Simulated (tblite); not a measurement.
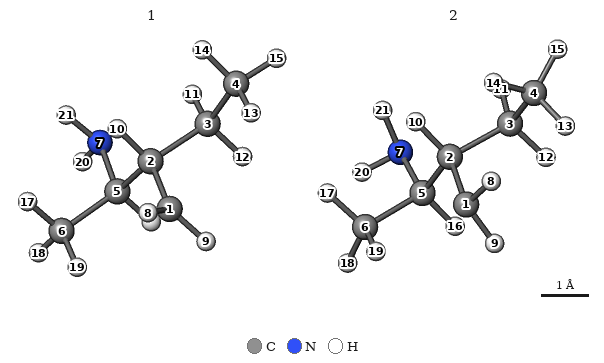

Two geometries of C$_{6}$H$_{14}$N (multiplicity 2), drawn at one scale. One is the start of a relaxation, the other its converged end. Style: ball-and-stick. Shown from a free direction.

Computed with tblite, GFN2-xTB geometry optimisation, gas phase. 

Q: Which one is relaxed?

A: Structure 1 is the relaxed one. The energy falls by 21.3 kcal/mol in 97 geometry steps. The atom that moves furthest after the best rigid fit is H8 (1.12 Å). By element the largest moves are H 1.12 Å, N 0.29 Å, C 0.28 Å. Near-neighbour distances that change, for instance: C2–C5 1.496 → 1.558 Å, C1–C2 1.526 → 1.470 Å, N7–H21 1.068 → 1.015 Å, C2–C3 1.505 → 1.542 Å. Bond angles that change, for instance: C2–C1–H8 110.1° → 122.0°, H8–C1–H9 109.2° → 118.4°, C6–C5–N7 105.6° → 113.1°. Groups turn about C3–C4 by about 35°, C5–N7 by about 30°.

Run time: the GFN2-xTB geometry optimisation behind this (21 atoms in its input) took 0.5 s of wall time on one thread of Arm Neoverse V2, with a peak memory of 0.18 GiB. The host was shared with other jobs, which can slow a run.
